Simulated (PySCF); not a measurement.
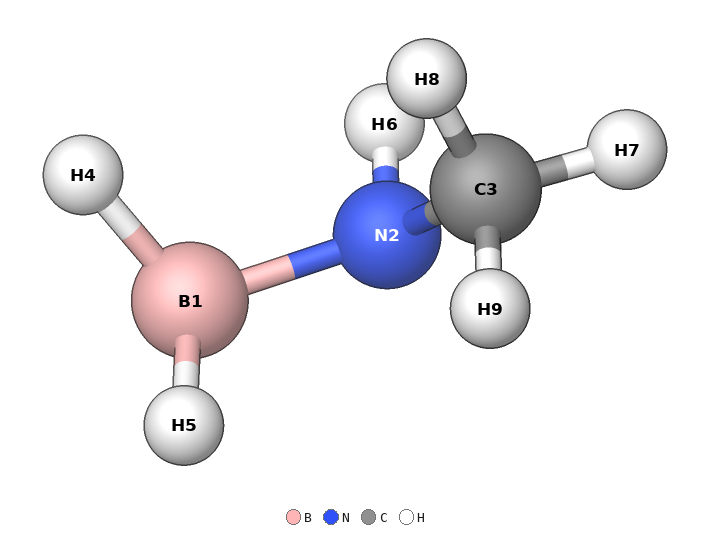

Charge −1, doublet. The computed structure is the end point of a GFN2-xTB optimisation. No frequency run is at hand to confirm it as a minimum. Method: UKS B3LYP, pcH-1 on B C H N, non-relativistic (PySCF 2.14.0). Fermi-contact and spin-dipolar terms alone, no spin-orbit part.

Question. Which nucleus has the largest dipolar (anisotropic) hyperfine coupling?

Answer. 11B at B1: principal values −34.9, −33.6, 68.5 MHz.

List the isotropic and dipolar parts for the nuclei with the largest dipolar parts, one of each equivalent set.

| atom | isotope | a_iso (MHz) | dipolar part (MHz) |
| --- | --- | --- | --- |
| B1 | 11B | 230.7 | −34.9, −33.6, 68.5 |
| H5 | 1H | −17.7 | −16.4, −0.3, 16.7 |
| H4 | 1H | 14.9 | −16.0, 0.5, 15.6 |
| H6 | 1H | 0.8 | −5.4, −2.1, 7.5 |
| H9 | 1H | 0.9 | −3.4, −1.6, 4.9 |
| H8 | 1H | −1.9 | −3.8, −1.1, 4.9 |
| C3 | 13C | 114.0 | −2.5, −1.8, 4.3 |
| H7 | 1H | 5.4 | −2.3, −1.9, 4.1 |

The geometry is semi-empirical. Around B such bond lengths and angles can be off by a tenth of an ångström or more and by several degrees, and values that hang on the shape move with them.

Cost: the PySCF run behind this (9 atoms in its input) took 8.6 s on one thread of Arm Neoverse V1, with a peak memory of 0.45 GiB. The host was shared with other jobs.
